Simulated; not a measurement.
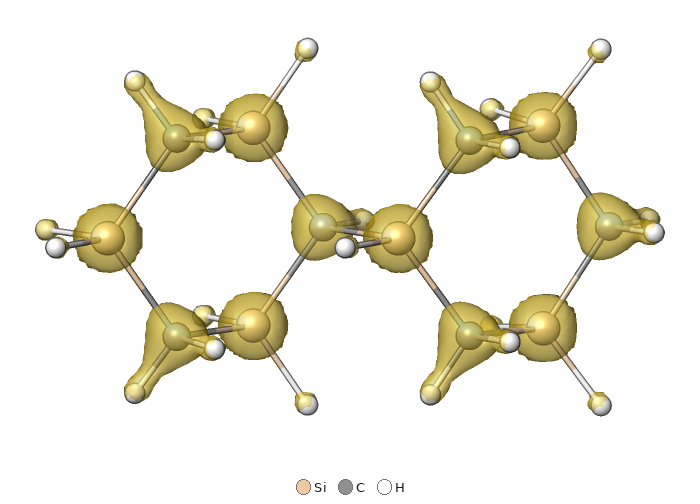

Figure. C$_{6}$H$_{22}$Si$_{6}$. Isosurface of the total electron density at 1.5 e/Å³ (yellow), seen across its widest extent.

Geometry: PBE-D4/def2-SVP.

Theory: RKS PBE0-D4/def2-TZVP.

```
atom    x (Å)    y (Å)    z (Å)
  Si  -1.6508   0.6014  -2.8599
  Si  -1.6148   0.5789   1.6669
  Si   0.6046  -1.6461  -2.8628
  Si   0.5860  -1.6144   1.6656
  Si   0.5787   0.5806  -0.6160
  Si   0.6115   0.6110   3.9222
   C  -0.5822  -0.5804  -3.8901
   C  -0.4659  -0.4684   0.5751
   C  -0.5349   1.6376  -1.7307
   C  -0.5694   1.6334   2.8448
   C   1.6381  -0.5284  -1.7329
   C   1.6372  -0.5663   2.8441
   H  -2.6140  -0.2005  -2.0202
   H  -2.4702   1.4923  -3.7609
   H  -2.5113  -0.3286   2.4719
   H  -2.5056   1.4543   0.8190
   H  -0.1928  -2.6135  -2.0237
   H   1.4975  -2.4610  -3.7661
   H  -0.3179  -2.5149   2.4701
   H   1.4644  -2.5011   0.8165
   H   1.4791   1.4830   0.1972
   H  -0.1975  -0.2007   4.9022
   H   1.5182   1.5202   4.7154
   H  -1.2347  -1.2344  -4.5078
   H   0.0225   0.0274  -4.5998
   H  -1.1161  -1.1205  -0.0533
   H  -1.1598   2.3202  -1.1162
   H   0.1134   2.2799  -2.3671
   H  -1.2369   2.2337   3.4997
   H   0.0276   2.3537   2.2437
   H   2.3230  -1.1520  -1.1197
   H   2.2781   0.1227  -2.3689
   H   2.2396  -1.2324   3.4986
   H   2.3557   0.0332   2.2432
```

> Which contacts does the surface bridge?

At this value the surface falls into 23 separate pieces. It bridges the sampled C–H (1.11 Å) contacts, where the density stays above the isovalue. It is pinched off along the sampled C–Si (1.90 Å) and Si–H (1.51 Å) contacts. On the grid the lowest density along these lines, outside the cores, is 0.78 e/Å³ (C–Si, 1.90 Å), 1.7 e/Å³ (C–H, 1.11 Å) and 0.78 e/Å³ (Si–H, 1.51 Å).

The PBE0-D4/def2-TZVP single point behind this (34 atoms in its input) took 6 s (wall time) on one NVIDIA H100 GPU, with 2 threads of AMD EPYC 7R13. The command was `dft run in.yaml --threads 2 --pin off --events-out ev --progress --plain --max-ram 32768MiB --backend cuda --devices 0, --max-vram 18GiB`. The host and GPU were shared, and the program was a development build.
